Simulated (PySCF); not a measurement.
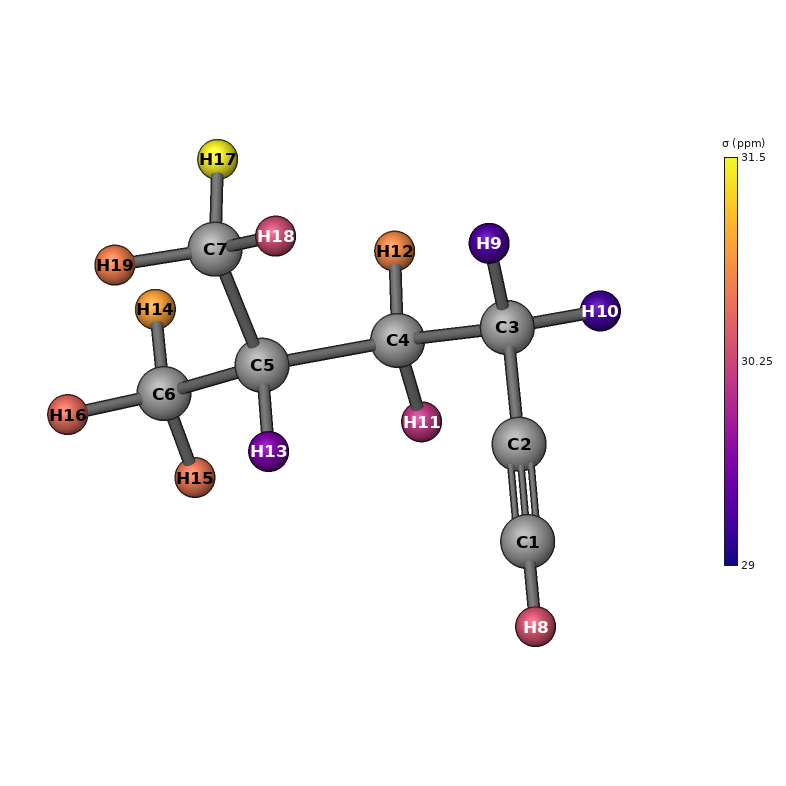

Atoms are coloured by their isotropic NMR shieldings (H only, the others grey). The computed structure is the end point of a GFN2-xTB optimisation. No frequency run is at hand to confirm it as a minimum. Level of theory: GIAO PBE0/pcSseg-1 NMR shielding, non-relativistic, gas phase (PySCF 2.14.0).

> Which H atom is the most shielded (lowest chemical shift)?

H17 (31.43 ppm).

> Which H atom is the least shielded (highest chemical shift)?

H10 (29.28 ppm).

> How wide is the range of H shifts?

2.15 ppm.

Give the isotropic NMR shieldings of the H atoms atom by atom.

```
atom  σ (ppm)
  H8    30.36
  H9    29.33
 H10    29.28
 H11    30.13
 H12    30.78
 H13    29.61
 H14    30.95
 H15    30.65
 H16    30.56
 H17    31.43
 H18    30.31
 H19    30.71
```

The PBE0/pcSseg-1 NMR shielding run behind this (19 atoms in its input) needed 61 s (wall time) on one thread (processor not recorded).
